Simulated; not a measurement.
# CH6O2Si2: vertical energies of changing the electron count from a Python script

Wanted for CH6O2Si2: vertical energies of changing the electron count.

Program: an electronic-structure code through its Python package. Level of theory: CAM-B3LYP/def2-SVPD. These are calculated values, not measurements.

## 1. Starting point

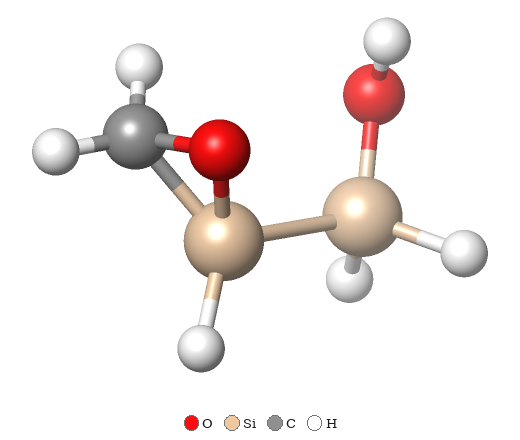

The structure that the script starts from, seen from a chosen angle (oxygen red, silicon light orange, carbon grey, hydrogen white).

No structure file is read: the coordinates are typed or built in the script.

## 2. Script

The input, ch6o2si2_ip.py:

```python
"""Vertical ionisation energy of CH6O2Si2."""

import dft as az


def energy(molecule, charge=0, unpaired=0):
    calc = molecule.calculation().basis(gaussian="def2-SVPD").functional("cam_b3lyp")
    if charge:
        calc = calc.charge(charge)
    if unpaired:
        calc = calc.spin("collinear", total=unpaired)
    report = calc.run().report
    if report["published_state_doubts"]:
        print("  doubts:", report["published_state_doubts"])
    return report["free_energy_ev"]

GEOMETRY = """
O     0.01040    1.93060   -1.02140
Si    1.10450    1.15670   -0.14530
Si    0.30850   -0.86260    0.53710
C    -1.17170   -1.45940   -0.17410
O    -1.22570   -0.76120    1.04280
H    -0.88660    2.15260   -0.58850
H     1.49020    2.02160    1.01580
H     2.35980    1.01780   -0.99200
H     1.10580   -1.75350    1.49350
H    -1.60690   -0.96260   -1.03050
H    -1.42300   -2.53710   -0.11690
"""


def main() -> None:
    molecule = az.Crystal.molecule()
    for line in GEOMETRY.strip().splitlines():
        symbol, *xyz = line.split()
        molecule = molecule.atom(symbol, [float(v) for v in xyz])

    # total-energy differences at one geometry
    parent = energy(molecule, 0, 0)
    cation = energy(molecule, 1, 1)
    print(f"E(N)   = {parent:.5f} eV")
    print(f"E(N-1) = {cation:.5f} eV  (1 unpaired)")
    print(f"vertical ionisation energy {cation - parent:.3f} eV")


if __name__ == "__main__":
    main()
```

## 3. The input behind the calls

The package turns the script's settings into the engine's input (first run):

```yaml
crystal:
  periodic: [false, false, false]
  atoms:
    - { symbol: O, position_ang: [0.0104, 1.9306, -1.0214] }
    - { symbol: Si, position_ang: [1.1045, 1.1567, -0.1453] }
    - { symbol: Si, position_ang: [0.3085, -0.8626, 0.5371] }
    - { symbol: C, position_ang: [-1.1717, -1.4594, -0.1741] }
    - { symbol: O, position_ang: [-1.2257, -0.7612, 1.0428] }
    - { symbol: H, position_ang: [-0.8866, 2.1526, -0.5885] }
    - { symbol: H, position_ang: [1.4902, 2.0216, 1.0158] }
    - { symbol: H, position_ang: [2.3598, 1.0178, -0.992] }
    - { symbol: H, position_ang: [1.1058, -1.7535, 1.4935] }
    - { symbol: H, position_ang: [-1.6069, -0.9626, -1.0305] }
    - { symbol: H, position_ang: [-1.423, -2.5371, -0.1169] }
basis:
  gaussian:
    orbitals: def2-SVPD
hamiltonian:
  xc: cam_b3lyp
```

## 4. The run

Run with:

```sh
> python ch6o2si2_ip.py
```

Output:

```text
E(N)   = -20973.60133 eV
E(N-1) = -20963.89277 eV  (1 unpaired)
vertical ionisation energy 9.709 eV
```

Wall time 64 s (1 thread of Arm Neoverse V1, shared host); peak memory 1 GiB.

## 5. What changed from run to run

The engine's inputs for the other runs:

Run 2, against run 1:

```diff
@@ -19,0 +20,4 @@
+magnetization:
+  spin_polarized: true
+  initial_magnetization: 1.0
+total_charge: 1.0
```

## 6. Run by run

From the records of these 2 runs:

```
run               system  unpaired or total moment  energy (eV)  <S²>  SCF cycles  CPU time (s)
  1             CH6O2Si2                   not set  -20973.6013  0.00          17           7.9
  2  CH6O2Si2, charge +1                         1  -20963.8928  0.76          47            55
```

Totals carry meaning only in balanced differences at one level of theory.

## 7. Summary of results

| quantity | value |
| --- | --- |
| vertical ionisation energy | 9.709 eV |
| runs compared | 2 |

What this shows: The ionisation energy is a difference of two total energies at the neutral geometry. At this unrelaxed geometry removing an electron costs 9.71 eV. The geometry is a force-field or estimated start, not a minimum of this method, and the basis set is short of its limit. All parts are taken at fixed geometry, without zero-point energy. At an unrelaxed start these energies can be a whole eV from those at the minimum, and a small affinity can change sign.
